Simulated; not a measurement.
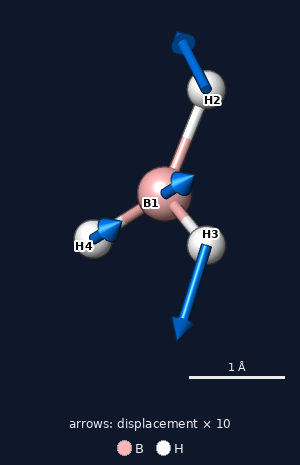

A relaxation of BH3. The starting structure is drawn; blue arrows show the displacements, magnified 10 times. The two geometries are superimposed by the best rigid fit.

A ball-and-stick model, seen from a free direction.

The run was meant to prepare an end point of a later path (reaction) calculation, from a guessed geometry; whether the relaxed structure still is that end point isn't judged here.

Method: RKS PBE0-D4/def2-SVP. (no spin polarisation; force threshold 0.03 eV/Å; at most 50 steps)

Q: What did the optimiser do to the structure, and how much energy did it gain?

A: The largest moves after the best rigid fit, 0.11 Å, are those of H2 and H3. Largest moves by element: H 0.11 Å, B 0.05 Å. Near-neighbour distances that change, for instance: B1–H2 1.184 → 1.207 Å. Bond angles that change, for instance: H2–B1–H3 106.7° → 120.0°, H2–B1–H4 126.6° → 120.0°. Over 2 geometry steps the energy falls by 10.5 kJ/mol. The largest force component goes from 0.91 to 0.0035 eV/Å.

The PBE0-D4/def2-SVP relaxation behind this (4 atoms in its input) took 0.67 s of wall time on one thread of Intel Xeon 6975P-C (Granite Rapids), with a peak memory of 0.093 GiB. The host was shared, so the time is rough. The program was a development build.
